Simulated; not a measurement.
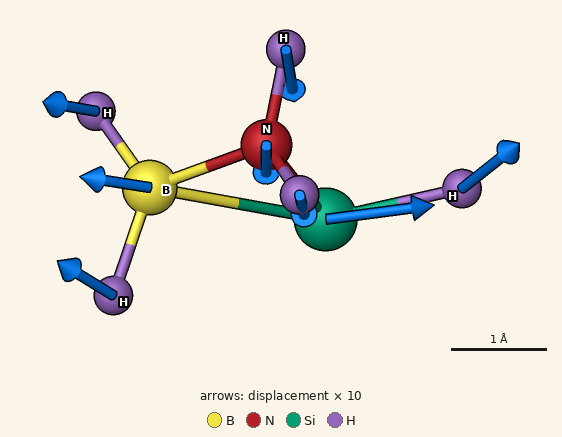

This is a relaxation of BSiNH$_{5}$ (charge +1). The starting structure is drawn; blue arrows show the displacements, 10 times their true length. The two geometries are superimposed by the best rigid fit.

The picture is a ball-and-stick view, seen from a free direction.

It is one of the separated reactants of a reaction.

These are results of an electronic-structure code, RKS PBE0-D4/def2-TZVP, not measurements.

Input file:
```yaml
crystal:
  periodic: [false, false, false]
  atoms:
    - {symbol: B, position_ang: [0.575960, -0.744666, 0.340716]}
    - {symbol: N, position_ang: [0.136496, 0.672903, 0.211878]}
    - {symbol: Si, position_ang: [-1.138495, -0.450756, -0.969508]}
    - {symbol: H, position_ang: [-1.858053, 0.844563, -1.340087]}
    - {symbol: H, position_ang: [0.705542, 1.349636, -0.322313]}
    - {symbol: H, position_ang: [-0.338290, 1.145994, 0.997959]}
    - {symbol: H, position_ang: [1.413960, -1.151620, -0.437655]}
    - {symbol: H, position_ang: [0.093238, -1.409226, 1.234565]}
basis:
  gaussian: {orbitals: def2-TZVP}
total_charge: 1
hamiltonian: {xc: pbe0, dispersion: d4}
relax: {f_tol: 0.005, max_steps: 200}
```

Launched with:
```bash
dft run in.yaml --threads 2 --pin off --events-out ev --progress --plain --max-ram 4352MiB
```

**What did the optimiser do to the structure, and how much energy did it gain?**

The atom that moves furthest after the best rigid fit is H4 (0.12 Å). Largest moves by element: H 0.12 Å, Si 0.12 Å, N 0.09 Å, B 0.09 Å. Among the contacts that change: B1–Si3 2.178 → 2.356 Å, N2–Si3 2.070 → 2.007 Å, B1–H7 1.214 → 1.188 Å, Si3–H4 1.527 → 1.508 Å. Among the angles between lasting bonds that change: B1–N2–Si3 73.4° → 83.5°, N2–B1–Si3 65.6° → 57.8°, B1–Si3–N2 41.0° → 38.7°. The energy falls by 1.56 kcal/mol in 8 geometry steps. Largest force component: 0.62 eV/Å at the start, 0.0027 eV/Å at the end. The run took 20 s on 2 threads of Arm Neoverse V2, with other jobs on the host.
